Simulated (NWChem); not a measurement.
NMR shielding calculation of BH

- system: BH (borane(1))
- method: PBE/aug-cc-pVDZ, RKS (NWChem 7.3.0)

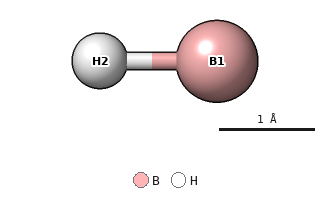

*The structure as given in the input (ball-and-stick view, seen at a tilt; atoms are numbered from 1 in the order of the input).*

## Input
```
start sp
memory total 2200 mb
charge 0

geometry units angstrom noautosym nocenter noautoz
  B        0.000000       0.000000       0.000000
  H        0.000000       0.000000       1.232400
end

basis spherical bse
  * library aug-cc-pVDZ
end

dft
  xc xpbe96 cpbe96
  grid fine
  convergence energy 0.01
  maxiter 100
  mulliken
  noprint "final vectors analysis"
end

property
  shielding
end

task dft property
```

Launched with:
```bash
nwchem sp.nw > sp.out
```

## Output
```
Northwest Computational Chemistry Package (NWChem) 7.3.0
             --------------------------------------------------------

           Job information
           ---------------

    nwchem branch   = 7.3.0
    use scalapack   = T
    input           = sp.nw
    prefix          = sp.
    data base       = ./sp.db
    status          = startup
    nproc           =        1

           Memory information
           ------------------

    heap     =     72089594 doubles =      550.0 Mbytes
    stack    =     72089599 doubles =      550.0 Mbytes
    global   =    144179200 doubles =     1100.0 Mbytes (distinct from heap & stack)
    total    =    288358393 doubles =     2200.0 Mbytes
    verify   = yes
    hardfail = no

           Directory information
           ---------------------

  0 permanent = .
  0 scratch   = .

                                NWChem Input Module
                                -------------------

 Scaling coordinates for geometry "geometry" by  1.889725989
 (inverse scale =  0.529177249)

                             Geometry "geometry" -> ""
                             -------------------------

 Output coordinates in angstroms (scale by  1.889725989 to convert to a.u.)

  No.       Tag          Charge          X              Y              Z
 ---- ---------------- ---------- -------------- -------------- --------------
    1 B                    5.0000     0.00000000     0.00000000     0.00000000
    2 H                    1.0000     0.00000000     0.00000000     1.23240000

      Atomic Mass
      -----------

      B                 11.009310
      H                  1.007825

 Effective nuclear repulsion energy (a.u.)       2.1469378814

            Nuclear Dipole moment (a.u.)
            ----------------------------
        X                 Y               Z
 ---------------- ---------------- ----------------
     0.0000000000     0.0000000000     2.3288983083

            XYZ format geometry
            -------------------
     2
 geometry
 B                     0.00000000     0.00000000     0.00000000
 H                     0.00000000     0.00000000     1.23240000

 ==============================================================================
                                internuclear distances
 ------------------------------------------------------------------------------
       center one      |      center two      | atomic units |  angstroms
 ------------------------------------------------------------------------------
    2 H                |   1 B                |     2.32890  |     1.23240
 ------------------------------------------------------------------------------
                         number of included internuclear distances:          1
 ==============================================================================

 Summary of "ao basis" -> "" (spherical)
 ------------------------------------------------------------------------------
       Tag                 Description            Shells   Functions and Types
 ---------------- ------------------------------  ------  ---------------------
 *                        aug-cc-pVDZ                 on all atoms

  pbe96 is a nonlocal functional; adding pw91lda local functional.
                              NWChem Property Module
                              ----------------------

  itol2e modified to match energy
  convergence criterion.

                                 NWChem DFT Module
                                 -----------------

                      Basis "ao basis" -> "ao basis" (spherical)
                      -----
  [basis functions not shown]

 Summary of "ao basis" -> "ao basis" (spherical)
 ------------------------------------------------------------------------------
       Tag                 Description            Shells   Functions and Types
 ---------------- ------------------------------  ------  ---------------------
 B                        aug-cc-pVDZ                9       23   4s3p2d
 H                        aug-cc-pVDZ                5        9   3s2p

 Summary of "ao basis" -> "ao basis" (spherical)
 ------------------------------------------------------------------------------
       Tag                 Description            Shells   Functions and Types
 ---------------- ------------------------------  ------  ---------------------
 B                        aug-cc-pVDZ                9       23   4s3p2d
 H                        aug-cc-pVDZ                5        9   3s2p

  Caching 1-el integrals
  itol2e modified to match energy
  convergence criterion.

            General Information
            -------------------
          SCF calculation type: DFT
          Wavefunction type:  closed shell.
          No. of atoms     :     2
          No. of electrons :     6
           Alpha electrons :     3
            Beta electrons :     3
          Charge           :     0
          Spin multiplicity:     1
          Use of symmetry is: off; symmetry adaption is: off
          Maximum number of iterations: 100
          AO basis - number of functions:    32
                     number of shells:    14
          Convergence on energy requested:  1.00D-07
          Convergence on density requested:  1.00D-05
          Convergence on gradient requested:  5.00D-04

              XC Information
              --------------
          PerdewBurkeErnzerhof Exchange Functional  1.000
            Perdew 1991 LDA Correlation Functional  1.000 local
           PerdewBurkeErnz. Correlation Functional  1.000 non-local

             Grid Information
             ----------------
          Grid used for XC integration:  fine
          Radial quadrature: Mura-Knowles
          Angular quadrature: Lebedev.
          Tag              B.-S. Rad. Rad. Pts. Rad. Cut. Ang. Pts.
          ---              ---------- --------- --------- ---------
          B                   0.85       70          12.0       590
          H                   0.35       60          13.0       590
          Grid pruning is: on
          Number of quadrature shells:   130
          Spatial weights used:  Erf1

          Convergence Information
          -----------------------
          Convergence aids based upon iterative change in
          total energy or number of iterations.
          Levelshifting, if invoked, occurs when the
          HOMO/LUMO gap drops below (HL_TOL):  1.00D-02
          DIIS, if invoked, will attempt to extrapolate
          using up to (NFOCK): 10 stored Fock matrices.

                    Damping( 0%)  Levelshifting(0.5)       DIIS
                  --------------- ------------------- ---------------
          dE  on:    start            ASAP                start
          dE off:    2 iters        100 iters           100 iters

      Screening Tolerance Information
      -------------------------------
          Density screening/tol_rho:  1.00D-11
          AO Gaussian exp screening on grid/accAOfunc:  16
          CD Gaussian exp screening on grid/accCDfunc:  20
          XC Gaussian exp screening on grid/accXCfunc:  20
          Schwarz screening/accCoul:  1.00D-08

      Superposition of Atomic Density Guess
      -------------------------------------

 Sum of atomic energies:         -25.03246738

      Non-variational initial energy
      ------------------------------

 Total energy =     -24.961283
 1-e energy   =     -36.996439
 2-e energy   =       9.888218
 HOMO         =      -0.192085
 LUMO         =      -0.018212

   Time after variat. SCF:      0.0

     ---------------------------------------------
      Total Density - Mulliken Population Analysis
     ---------------------------------------------

    Atom       Charge   Shell Charges
 -----------   ------   -------------------------------------------------------
    1 B    5     5.20   2.00  0.86  1.14  0.10  0.59  0.47  0.01  0.01  0.01
    2 H    1     0.80   0.78  0.02 -0.02  0.01  0.01
   Time prior to 1st pass:      0.0

 Grid_pts file          = ./sp.gridpts.0
 Record size in doubles =  12289        No. of grid_pts per rec  =   3070
 Max. records in memory =     29        Max. recs in file   = *********

           Memory utilization after 1st SCF pass:
           Heap Space remaining (MW):       38.18            38176762
          Stack Space remaining (MW):       72.09            72089300

   convergence    iter        energy       DeltaE   RMS-Dens  Diis-err    time
 ---------------- ----- ----------------- --------- --------- ---------  ------
 d= 0,ls=0.0,diis     1    -25.2188604379 -2.74D+01  3.41D-02  7.28D-02     0.1
 d= 0,ls=0.0,diis     2    -25.2283682558 -9.51D-03  1.12D-02  2.43D-02     0.2
 d= 0,ls=0.0,diis     3    -25.2340883939 -5.72D-03  2.34D-03  1.14D-03     0.2
 d= 0,ls=0.0,diis     4    -25.2343631122 -2.75D-04  1.91D-04  1.81D-05     0.3
 d= 0,ls=0.0,diis     5    -25.2343677909 -4.68D-06  1.74D-05  6.82D-08     0.4
 d= 0,ls=0.0,diis     6    -25.2343678088 -1.79D-08  2.16D-06  8.97D-10     0.4

         Total DFT energy =      -25.234367808775
      One electron energy =      -37.208574902609
           Coulomb energy =       14.057071687799
    Exchange-Corr. energy =       -4.229802475333
 Nuclear repulsion energy =        2.146937881368

 Numeric. integr. density =        6.000000050000

     Total iterative time =      0.4s

     ---------------------------------------------
      Total Density - Mulliken Population Analysis
     ---------------------------------------------

    Atom       Charge   Shell Charges
 -----------   ------   -------------------------------------------------------
    1 B    5     5.55   2.02  0.86  1.12  0.08  0.82  0.59  0.01  0.02  0.03
    2 H    1     0.45   0.76 -0.33 -0.03  0.01  0.03

     -------------------------------------------
      Total Density - Lowdin Population Analysis
     -------------------------------------------

    Atom       Charge   Shell Charges
 -----------   ------   -------------------------------------------------------
    1 B    5     4.70   1.89  0.76  0.59  0.14  0.75  0.47  0.04  0.04  0.02
    2 H    1     1.30   0.62  0.33  0.08  0.03  0.24

 center of mass
 --------------
 x =   0.00000000 y =   0.00000000 z =   0.19531460

 moments of inertia (a.u.)
 ------------------
           5.007781123213           0.000000000000           0.000000000000
           0.000000000000           5.007781123213           0.000000000000
           0.000000000000           0.000000000000           0.000000000000

     Multipole analysis of the density
     ---------------------------------

     L   x y z        total         alpha         beta         nuclear
     -   - - -        -----         -----         ----         -------
     0   0 0 0     -0.000000     -3.000000     -3.000000      6.000000

     1   1 0 0     -0.000000     -0.000000     -0.000000      0.000000
     1   0 1 0      0.000000      0.000000      0.000000      0.000000
     1   0 0 1      0.604191     -0.862353     -0.862353      2.328898

     2   2 0 0     -5.091061     -2.545530     -2.545530      0.000000
     2   1 1 0     -0.000000     -0.000000     -0.000000      0.000000
     2   1 0 1      0.000000      0.000000      0.000000      0.000000
     2   0 2 0     -5.091061     -2.545530     -2.545530      0.000000
     2   0 1 1     -0.000000     -0.000000     -0.000000      0.000000
     2   0 0 2     -7.330826     -6.377297     -6.377297      5.423767

          -----------------------------------------
          Chemical Shielding Tensors (GIAO, in ppm)
          -----------------------------------------

                                NWChem CPHF Module
                                ------------------

  scftype          =     RHF
  nclosed          =        3
  nopen            =        0
  variables        =       87
  # of vectors     =        3
  tolerance        = 0.10D-03
  level shift      = 0.00D+00
  max iterations   =       50
  max subspace     =       30

 SCF residual:    1.0969910400398209E-006

Iterative solution of linear equations
  No. of variables       87
  No. of equations        3
  Maximum subspace       30
        Iterations       50
       Convergence  1.0D-04
        Start time      0.8

   iter   nsub   residual    time
   ----  ------  --------  ---------
     1      3    5.46D-06       1.0

 Wrote CPHF data to ./sp.shieldcphf

 Calc. par tensor-> nonrel
      Atom:    1  B
        Diamagnetic
    215.5606     -0.0000      0.0000
     -0.0000    215.5606     -0.0000
      0.0000     -0.0000    199.2872

        Paramagnetic
   -648.0786     -0.0000     -0.0000
     -0.0000   -648.0786      0.0000
     -0.0000      0.0000     -0.0000

        Total Shielding Tensor
   -432.5181     -0.0000     -0.0000
     -0.0000   -432.5181      0.0000
     -0.0000      0.0000    199.2872

           isotropic =    -221.9163
          anisotropy =    -315.9026

          Principal Components and Axis System
                 1           2           3
             -432.5181   -432.5181    199.2872

      1         0.0051      1.0000     -0.0000
      2         1.0000     -0.0051      0.0000
      3        -0.0000      0.0000      1.0000

      Atom:    2  H
        Diamagnetic
     21.3969      0.0000      0.0000
      0.0000     21.3969     -0.0000
      0.0000     -0.0000     33.3362

        Paramagnetic
     -5.6916      0.0000     -0.0000
      0.0000     -5.6916      0.0000
     -0.0000      0.0000     -0.0000

        Total Shielding Tensor
     15.7053      0.0000     -0.0000
      0.0000     15.7053      0.0000
     -0.0000      0.0000     33.3362

           isotropic =      21.5823
          anisotropy =      17.6308

          Principal Components and Axis System
                 1           2           3
               33.3362     15.7053     15.7053

      1        -0.0000      0.9978     -0.0661
      2         0.0000      0.0661      0.9978
      3         1.0000      0.0000     -0.0000

 Task  times  cpu:        1.0s     wall:        1.0s
 Total times  cpu:        1.0s     wall:        1.0s
```

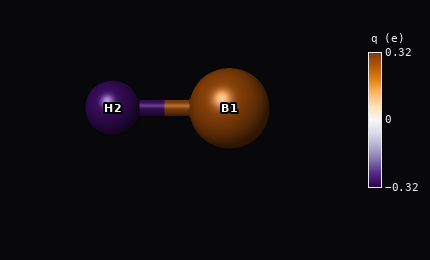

*Löwdin charges, as the colour of each atom (ball-and-stick view, seen on its broad side; atoms are numbered from 1 in the order of the input).*

By element: B +0.30 and H −0.30 e.

## Results in brief

```csv
quantity,value
outcome,converged
total energy,−25.234368 hartree
basis functions,32
dipole moment,1.54 D
"isotropic shielding, B",−221.9 ppm
"isotropic shielding, H",21.6 ppm
hardware,"1 thread of Intel Xeon (Granite Rapids), 64 GiB of memory available, shared host"
wall time,1.6 s
peak memory,0.11 GiB
```
